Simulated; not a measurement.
## Run report: Rb, geometry relaxation (part 1 of 2)

System: Rb (slab, 6 atoms in the cell).
Method: DFT, PBEsol, all-electron LAPW, no spin polarisation.

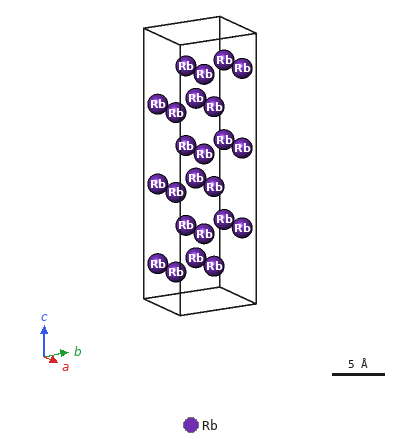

Figure 1. The input geometry (spheres-only view of the 2 × 2 repeat of the cell, with the vacuum cut short, seen slightly off an axis). An atom can appear more than once, as a periodic image.

Input file:
```yaml
crystal:
  lattice:
    - [4.8367465437, 0.0, 0.0]
    - [-1.6122488479, 4.5601283732, 0.0]
    - [0.0, 0.0, 39.7459]
  atoms:
    - { symbol: Rb, position: [0.25, 0.25, 0.2549981011] }
    - { symbol: Rb, position: [0.75, 0.75, 0.3523828083] }
    - { symbol: Rb, position: [0.25, 0.25, 0.4510933674] }
    - { symbol: Rb, position: [0.75, 0.75, 0.548906035] }
    - { symbol: Rb, position: [0.25, 0.25, 0.6476172945] }
    - { symbol: Rb, position: [0.75, 0.75, 0.7450023937] }
kpoints:
  mp_grid: { grid: [7, 7, 1] }
scf:
  occupations: { method: tetrahedron_uncorrected }
hamiltonian:
  xc: pbesol
  pseudopotentials: { kind: all_electron, lapw: { basis_error: 0.001 } }
output:
  forces: true
  stress: true
  eigenvalues: true
relax:
  f_tol: 0.01
  max_steps: 12
efield:
  axis: 3
  amplitude: 0
  dipole_correction: true
```

Command:
```bash
dft run input.yaml --threads 2 --pin off --max-ram 4096MiB --backend cpu --events-out ev --progress --plain --runs-dir out
```

The program's output:
```
Warning: relax: with tetrahedron occupations the Hellmann–Feynman forces and the energy need not agree along the walk (scf.occupations.method in the input reference, under Limitations); prefer a smearing scheme for the relaxation and re-run the relaxed geometry with tetrahedron occupations for the final energies/DOS
The last accepted step is kept in [file] (removed where the run ends without a failure and the disk answers)
LAPW: plane waves up to 3.934 Å⁻¹, error target 1.0e-3 eV per atom; small_component_spin mean_spin; Rb in spheres of 2.315 Å, 19 of its electrons in bands, Dirac shells [] (how accurate: hamiltonian.pseudopotentials.lapw.basis_error, Limitations)
band count auto-derived: 70 (N_el = 114.0; filled up to band 57; 69 by the electrons, moments and atoms)
Engine: dft, x86_64-unknown-linux-gnu
Pseudopotentials: kind: all_electron
Pseudopotential: Rb, LAPW, valence charge 19, lapw/all_electron/scalar/gaussian/Rb, Koelling and Harmon's equation, gaussian nucleus
Functional definition: PBEsol
  exchange = pbesol_x
  correlation = pbesol_c
davidson cushion auto → on  (no smearing: the cushion is to keep the highest requested band from converging to the state above it; pin scf.eigensolver.cushion to override)
Crystal: 6 atoms, lattice volume = 876.643 Å³
Basis set: ecut = 58.97906968198142 eV, 875 PW (Γ), exchange–correlation at level 2
Bands: 70, of which v1, the nominal top of the filled ones, is band 57 counted from 1 (56 counted from 0)
Symmetry: 4 space group operations
k-points: 16 of 49
Non-local potential: Rb, projectors of the file, none
Initial density: superposition of atomic densities (neutral atoms: chi_scale 0, normalization atom)
Initial wavefunctions: plane waves of lowest kinetic energy (no species holds an atomic orbital)
Functional: x = pbesol(κ = 0.804, μ = 0.12345679012345678), c = pbesol(β = 0.046)
iter 1 solved again at ethr=1.95e-3 eV; its pass at ethr=1.00e-1 eV (dr2=2.22e0 eV) is discarded
SCF iter   1: F=—  HF=-486433.387834 eV  |F-HF|=—  |Δ(HF+E_count)|=         —  Δρ=1.88e-3  dr2=2.23e0  ethr=1.95e-3  p=0.000 e·Å  D=5.30e-12 V/Å  ΔV_dip=-0.00 eV  dr2_dipole=8.40e-10  V_vac-E_F(+/−)=3.34/3.34 eV  ⟨swp⟩=2.8  Hψ=6768  notcnv=0
efield: sawtooth ramp at fractional position 0.9500 (placed from the atoms, in the widest stretch of the axis that holds none; the zero of the levels goes with the place), width 0.1000; the density the first Hamiltonian is built on has a dipole p = -0.000 e·Å; the dipole correction subtracts the counter field D = -4.99e-11 V/Å, which shifts the + side's vacuum level by +0.00 eV against the − side's; the planar-averaged density in the ramp window peaks in size at 3.7e-6 e/Å³
preconditioner: auto → none  [metal: no gap  n_scr=122 (ndim 8)  ℏωp=3.1 eV  f_vac=0.413  sad-step TF]
SCF iter   2: F=—  HF=-486433.355773 eV  |F-HF|=—  |Δ(HF+E_count)|=   3.21e-2  Δρ=1.58e-3  dr2=1.87e0  ethr=1.95e-3  p=0.000 e·Å  D=8.69e-13 V/Å  ΔV_dip=-0.00 eV  dr2_dipole=5.38e-10  V_vac-E_F(+/−)=3.37/3.37 eV  ⟨swp⟩=2.1  Hψ=3329  notcnv=0  defer=1  κ⁻¹=1.0e0(r=1)
SCF iter   3: F=—  HF=-486436.198332 eV  |F-HF|=—  |Δ(HF+E_count)|=    2.84e0  Δρ=7.86e-3  dr2=8.42e1  ethr=1.64e-3  p=-0.000 e·Å  D=-1.35e-6 V/Å  ΔV_dip=0.00 eV  dr2_dipole=4.53e-8  V_vac-E_F(+/−)=1.09/1.09 eV  ⟨swp⟩=5.9  Hψ=3854  notcnv=0  defer=7  κ⁻¹=2.0e-4(r=2)
SCF iter   4: F=—  HF=-486433.273932 eV  |F-HF|=—  |Δ(HF+E_count)|=    2.92e0  Δρ=1.33e-3  dr2=1.38e0  ethr=1.64e-3  p=0.000 e·Å  D=1.34e-5 V/Å  ΔV_dip=-0.00 eV  dr2_dipole=5.44e-6  V_vac-E_F(+/−)=2.65/2.65 eV  ⟨swp⟩=4.4  Hψ=3728  notcnv=0  κ⁻¹=9.2e-5(r=3)
iter 5 solved again at ethr=9.40e-5 eV; its pass at ethr=1.21e-3 eV (dr2=1.07e-1 eV) is discarded
SCF iter   5: F=—  HF=-486433.228245 eV  |F-HF|=—  |Δ(HF+E_count)|=   4.57e-2  Δρ=5.87e-4  dr2=1.07e-1  ethr=9.40e-5  p=-0.001 e·Å  D=-2.30e-4 V/Å  ΔV_dip=0.01 eV  dr2_dipole=1.73e-3  V_vac-E_F(+/−)=2.69/2.68 eV  ⟨swp⟩=3.1  Hψ=5857  notcnv=0  defer=2  κ⁻¹=5.6e-5(r=4)
SCF iter   6: F=—  HF=-486433.260400 eV  |F-HF|=—  |Δ(HF+E_count)|=         —  Δρ=1.07e-3  dr2=2.72e0  ethr=9.40e-5  p=0.042 e·Å  D=8.73e-3 V/Å  ΔV_dip=-0.35 eV  dr2_dipole=2.61e0  V_vac-E_F(+/−)=2.27/2.62 eV  ⟨swp⟩=4.2  Hψ=3593  notcnv=0  defer=2  κ⁻¹=5.6e-5(r=4)
the basis was enlarged: its passes take 545.2 KiB over the memory plan, 2 of 2 planned eigensolver slots
SCF iter   7: F=—  HF=-486487.270184 eV  |F-HF|=—  |Δ(HF+E_count)|=    5.40e1  Δρ=3.92e-2  dr2=2.66e3  ethr=9.40e-5  p=-2.242 e·Å  D=-4.63e-1 V/Å  ΔV_dip=18.39 eV  dr2_dipole=3.71e3  V_vac-E_F(+/−)=15.46/-2.94 eV  ⟨swp⟩=11.4  Hψ=5666  notcnv=0  defer=46  κ⁻¹=1.6e-6(r=5)
SCF iter   8: F=—  HF=-486434.569842 eV  |F-HF|=—  |Δ(HF+E_count)|=    5.27e1  Δρ=5.59e-3  dr2=5.24e1  ethr=9.40e-5  p=0.117 e·Å  D=2.41e-2 V/Å  ΔV_dip=-0.96 eV  dr2_dipole=2.71e1  V_vac-E_F(+/−)=2.52/3.46 eV  ⟨swp⟩=13.0  Hψ=5840  notcnv=0  defer=28  κ⁻¹=8.9e-7(r=6)
SCF iter   9: F=—  HF=-486433.240275 eV  |F-HF|=—  |Δ(HF+E_count)|=    1.33e0  Δρ=7.08e-4  dr2=8.05e-1  ethr=9.40e-5  p=0.035 e·Å  D=7.18e-3 V/Å  ΔV_dip=-0.29 eV  dr2_dipole=6.17e-1  V_vac-E_F(+/−)=2.50/2.78 eV  ⟨swp⟩=6.0  Hψ=3956  notcnv=0  defer=6  κ⁻¹=7.5e-7(r=7)
SCF iter  10: F=—  HF=-486433.219559 eV  |F-HF|=—  |Δ(HF+E_count)|=   2.07e-2  Δρ=2.96e-4  dr2=9.67e-2  ethr=9.40e-5  p=0.031 e·Å  D=6.38e-3 V/Å  ΔV_dip=-0.25 eV  dr2_dipole=3.19e-2  V_vac-E_F(+/−)=2.31/2.56 eV  ⟨swp⟩=3.6  Hψ=3487  notcnv=0  defer=1  κ⁻¹=2.2e-7(r=8)
SCF iter  11: F=—  HF=-486433.217208 eV  |F-HF|=—  |Δ(HF+E_count)|=   2.35e-3  Δρ=1.97e-4  dr2=4.01e-2  ethr=8.48e-5  p=0.030 e·Å  D=6.19e-3 V/Å  ΔV_dip=-0.25 eV  dr2_dipole=8.95e-3  V_vac-E_F(+/−)=2.28/2.52 eV  ⟨swp⟩=2.1  Hψ=3330  notcnv=0  κ⁻¹=4.4e-8(r=8)
SCF iter  12: F=—  HF=-486433.215921 eV  |F-HF|=—  |Δ(HF+E_count)|=   1.29e-3  Δρ=1.26e-4  dr2=1.83e-2  ethr=3.51e-5  p=0.020 e·Å  D=4.22e-3 V/Å  ΔV_dip=-0.17 eV  dr2_dipole=4.60e-3  V_vac-E_F(+/−)=2.29/2.45 eV  ⟨swp⟩=2.5  Hψ=3393  notcnv=0  κ⁻¹=6.1e-9(r=8)
SCF iter  13: F=—  HF=-486433.215274 eV  |F-HF|=—  |Δ(HF+E_count)|=   6.47e-4  Δρ=7.40e-5  dr2=6.50e-3  ethr=1.61e-5  p=0.012 e·Å  D=2.49e-3 V/Å  ΔV_dip=-0.10 eV  dr2_dipole=1.88e-3  V_vac-E_F(+/−)=2.26/2.36 eV  ⟨swp⟩=3.2  Hψ=3652  notcnv=0  κ⁻¹=2.9e-9(r=8)
SCF iter  14: F=—  HF=-486433.215135 eV  |F-HF|=—  |Δ(HF+E_count)|=   1.39e-4  Δρ=1.47e-5  dr2=2.58e-4  ethr=5.70e-6  p=0.003 e·Å  D=5.71e-4 V/Å  ΔV_dip=-0.02 eV  dr2_dipole=7.28e-5  V_vac-E_F(+/−)=2.23/2.25 eV  ⟨swp⟩=4.6  Hψ=3946  notcnv=0  κ⁻¹=1.6e-9(r=8)
SCF iter  15: F=—  HF=-486433.215135 eV  |F-HF|=—  |Δ(HF+E_count)|=   4.85e-7  Δρ=5.48e-6  dr2=3.16e-5  ethr=2.27e-7  p=0.001 e·Å  D=1.35e-4 V/Å  ΔV_dip=-0.01 eV  dr2_dipole=9.49e-6  V_vac-E_F(+/−)=2.22/2.23 eV  ⟨swp⟩=4.4  Hψ=4130  notcnv=0  defer=2  κ⁻¹=6.6e-10(r=8)
SCF iter  16: F=—  HF=-486433.215138 eV  |F-HF|=—  |Δ(HF+E_count)|=   2.62e-6  Δρ=1.80e-6  dr2=2.64e-6  ethr=2.77e-8  p=0.000 e·Å  D=3.40e-5 V/Å  ΔV_dip=-0.00 eV  dr2_dipole=2.37e-10  V_vac-E_F(+/−)=2.22/2.22 eV  ⟨swp⟩=5.0  Hψ=4049  notcnv=0  defer=1  κ⁻¹=9.8e-9(r=8)
SCF iter  17: F=-486433.215138 eV  HF=-486433.215138 eV  |F-HF|=2.23e-8  |Δ(HF+E_count)|=   2.88e-7  Δρ=4.57e-7  dr2=4.29e-8  ethr=2.32e-9  p=-0.000 e·Å  D=-1.55e-7 V/Å  ΔV_dip=0.00 eV  dr2_dipole=7.43e-10  V_vac-E_F(+/−)=2.22/2.22 eV  ⟨swp⟩=5.4  Hψ=4176  notcnv=0  defer=1
SCF 1 converged in 17 iterations: F = -486433.215138 eV  dr2 = 4.29e-8
relax step   1: F+E_penalty+E_count = -486433.21513797 eV  Δ(F+E_penalty+E_count) = +0.000e0 eV  max|allowed force component| = 9.670e-3 eV/Å  Δτ_max = 0.0000 Å  (17 SCF iters, dr2 threshold 2.50e-6 eV, accepted)
Initial density: handed on by an earlier stage of this run
Initial wavefunctions: those handed on with the density
iter 1 solved again at ethr=3.74e-11 eV; its pass at ethr=1.00e-1 eV (dr2=4.26e-8 eV) is discarded
SCF iter   1: F=—  HF=-486433.215138 eV  |F-HF|=—  |Δ(HF+E_count)|=         —  Δρ=4.54e-7  dr2=4.27e-8  ethr=3.74e-11  p=-0.000 e·Å  D=-1.55e-7 V/Å  ΔV_dip=0.00 eV  dr2_dipole=7.44e-10  V_vac-E_F(+/−)=2.22/2.22 eV  ⟨swp⟩=3.8  Hψ=5285  notcnv=0
efield: sawtooth ramp at fractional position 0.9500 (handed on by an earlier solve), width 0.1000; the density the first Hamiltonian is built on has a dipole p = -0.000 e·Å; the dipole correction subtracts the counter field D = -1.45e-7 V/Å, which shifts the + side's vacuum level by +0.00 eV against the − side's; the planar-averaged density in the ramp window peaks in size at 1.4e-6 e/Å³
preconditioner: auto → none  [metal: no gap  n_scr=122 (ndim 8)  ℏωp=3.1 eV  f_vac=0.423]
SCF iter   2: F=—  HF=-486433.215138 eV  |F-HF|=—  |Δ(HF+E_count)|=   2.29e-7  Δρ=2.30e-6  dr2=7.14e-6  ethr=3.74e-11  p=0.000 e·Å  D=8.61e-6 V/Å  ΔV_dip=-0.00 eV  dr2_dipole=1.45e-6  V_vac-E_F(+/−)=2.22/2.22 eV  ⟨swp⟩=5.6  Hψ=4373  notcnv=0  defer=2  κ⁻¹=1.0e0(r=1)
SCF iter   3: F=—  HF=-486433.215138 eV  |F-HF|=—  |Δ(HF+E_count)|=   9.06e-8  Δρ=1.76e-6  dr2=7.48e-6  ethr=3.74e-11  p=-0.000 e·Å  D=-1.28e-5 V/Å  ΔV_dip=0.00 eV  dr2_dipole=6.73e-6  V_vac-E_F(+/−)=2.22/2.22 eV  ⟨swp⟩=5.4  Hψ=4352  notcnv=0  defer=1  κ⁻¹=7.5e-2(r=2)
SCF iter   4: F=-486433.215138 eV  HF=-486433.215138 eV  |F-HF|=1.77e-8  |Δ(HF+E_count)|=   1.25e-7  Δρ=2.86e-7  dr2=1.73e-8  ethr=3.74e-11  p=0.000 e·Å  D=1.50e-6 V/Å  ΔV_dip=-0.00 eV  dr2_dipole=6.36e-9  V_vac-E_F(+/−)=2.22/2.22 eV  ⟨swp⟩=4.7  Hψ=4189  notcnv=0  defer=2
SCF 2 converged in 4 iterations: F = -486433.215138 eV  dr2 = 1.73e-8
relax step   2: F+E_penalty+E_count = -486433.21513799 eV  Δ(F+E_penalty+E_count) = -1.834e-8 eV  max|allowed force component| = 9.706e-3 eV/Å  Δτ_max = 0.0000 Å  (4 SCF iters, accepted)
```

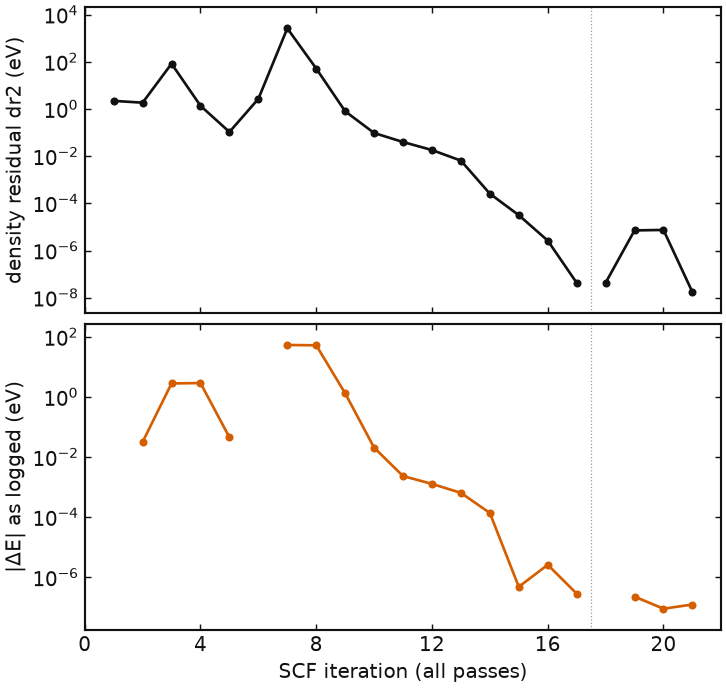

Figure 2. Convergence of the self-consistent field: density residual dr2 and size of the energy change against the SCF iteration. The dotted lines part the SCF passes of the relaxation: geometry steps, rejected trials and re-solves on a re-selected basis. The passes take 17 and 4 iterations.

Cost: the run behind this (6 atoms in its input) needed 83 s (wall time) on 2 threads of AMD EPYC 7R43 (Zen 3), with a peak memory of 0.49 GiB. The host was shared, so the time is rough. The program was a development build.
